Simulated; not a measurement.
# NbMo2S6: what a guessed cell relaxes into

The task: take a trial cell of NbMo2S6 to zero force and stress.

Method: DFT PBE, scalar-relativistic, plane waves, PAW.

## Step 1: Starting point

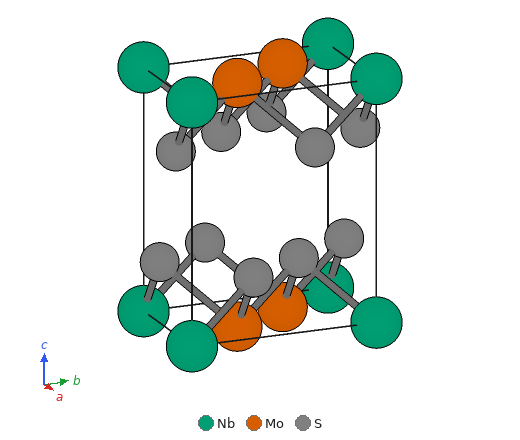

The starting structure, seen slightly off an axis (niobium teal, molybdenum orange, sulfur grey). Atoms on the faces are drawn again on the opposite ones.

Coordinates:

```cif
data_structure
_symmetry_space_group_name_H-M 'P 1'
_symmetry_Int_Tables_number 1
_cell_length_a 6.0664
_cell_length_b 6.0664
_cell_length_c 6.0811
_cell_angle_alpha 90.000
_cell_angle_beta 90.000
_cell_angle_gamma 120.000
_cell_volume 193.81
loop_
_atom_site_label
_atom_site_type_symbol
_atom_site_fract_x
_atom_site_fract_y
_atom_site_fract_z
_atom_site_occupancy
Nb1 Nb 0.00000 0.00000 0.00000 1
Mo1 Mo 0.66667 0.33333 0.00000 1
Mo2 Mo 0.33333 0.66667 0.00000 1
S1 S 0.66667 0.66667 0.24910 1
S2 S 0.33333 0.00000 0.24910 1
S3 S 0.00000 0.33333 0.24910 1
S4 S 0.00000 0.66667 0.75090 1
S5 S 0.66667 0.00000 0.75090 1
S6 S 0.33333 0.33333 0.75090 1
```

The start is an ordering of an alloy on its end members' structure types: elements ordered on the sites of the NbS2 type, Nb/Mo on Nb (P-31m, No. 162).

## Step 2: Probe: one point on a coarse mesh

The input, input.yaml:

```yaml
crystal:
  lattice:
    - [6.06639281, 0.0, 0.0]
    - [-3.03319641, 5.25365028, 0.0]
    - [0.0, 0.0, 6.08112601]
  atoms:
    - { symbol: Nb, position: [0.0, 0.0, 0.0] }
    - { symbol: Mo, position: [0.66666667, 0.33333333, 0.0], spin: 1.0 }
    - { symbol: Mo, position: [0.33333333, 0.66666667, 0.0], spin: 1.0 }
    - { symbol: S, position: [0.66666667, 0.66666667, 0.2491] }
    - { symbol: S, position: [0.33333333, 0.0, 0.2491] }
    - { symbol: S, position: [0.0, 0.33333333, 0.2491] }
    - { symbol: S, position: [0.0, 0.66666667, 0.7509] }
    - { symbol: S, position: [0.66666667, 0.0, 0.7509] }
    - { symbol: S, position: [0.33333333, 0.33333333, 0.7509] }
basis:
  ecutwfc: 420
kpoints:
  mp_grid: { grid: [3, 3, 4] }
hamiltonian:
  xc: pbe
scf:
  occupations: { method: gaussian, width: 0.1 }
  lower_state_search: "off"
output:
  forces: true
  stress: true
  eigenvalues: true
  populations: true
magnetization:
  spin_polarized: true
```

On the command line:

```console
$ dft run input.yaml --threads 1 --pin off --max-ram 2560MiB --backend cpu --events-out ev --progress --plain --runs-dir out
```

Output, shortened:

```text
[...]
SCF converged after 19 iterations
Magnetization: 0.0000 μB (38.5000 up, 38.5000 down)
Absolute magnetization: 0.0000 μB (∫|ρ↑−ρ↓|, with the PAW one-centre terms)
Spin contamination: 0.0000 ħ² per cell (⟨S²⟩ above its minimum at these occupations)
[...]
Free energy (F): -19882.450133 eV
[...]
E sigma→0 (E₀):  -19882.434293 eV
Entropy (-TS):   -0.031680 eV (-3.520 meV/atom)
Fermi energy:    8.228003 eV
[...]
--- Forces (eV/Å), atoms counted from 1 ---
  atom   1  Nb     0.00000000    -0.00000000     0.00000000
  atom   2  Mo    -0.00000000     0.00000000     0.00000000
  atom   3  Mo     0.00000000    -0.00000000    -0.00000000
[...]
  atom   8  S     -0.21458236    -0.00000000     0.80755791
[...]
--- Stress (GPa, compression-positive) ---
      -12.396585      -0.000000      -0.000000
       -0.000000     -12.396585      -0.000000
       -0.000000      -0.000000      -5.543471
  P = ⅓ Tr σ = -10.1122 GPa (-101.122 kbar)
--- Band table (eV; the first three rows and the last of 20) ---
[...]
--- Löwdin populations: 9 sites ---
  site symbol       q [e]    m [muB]
     0     Nb     12.4516    -0.0000
     1     Mo     13.4987     0.0000
     2     Mo     13.4987     0.0000
     3      S      6.1749     0.0000
     4      S      6.1749     0.0000
     5      S      6.1749     0.0000
     6      S      6.1749     0.0000
     7      S      6.1749     0.0000
     8      S      6.1749     0.0000
  spilling = 0.006513 (of n_electrons = 77.000000)
```

It took 23 s on 1 thread of Intel Xeon Platinum 8259CL at 2.50GHz (Skylake/Cascade Lake), shared host; peak memory 0.61 GiB.

Site by site:

```tsv
atom	Löwdin electrons
Nb1	12.45
Mo2	13.50
Mo3	13.50
S4	6.17
S5	6.17
S6	6.17
S7	6.17
S8	6.17
S9	6.17
```

The Löwdin counts miss 0.50 of the 77 electrons, which the atomic orbitals do not span, so they are no charges.

From the probe: pressure -10.1 GPa, largest force 0.84 eV/Å, gap on this mesh none (metal). A guess like this is first relaxed loosely on the coarse mesh.

(Continued in part 2 of 3.)
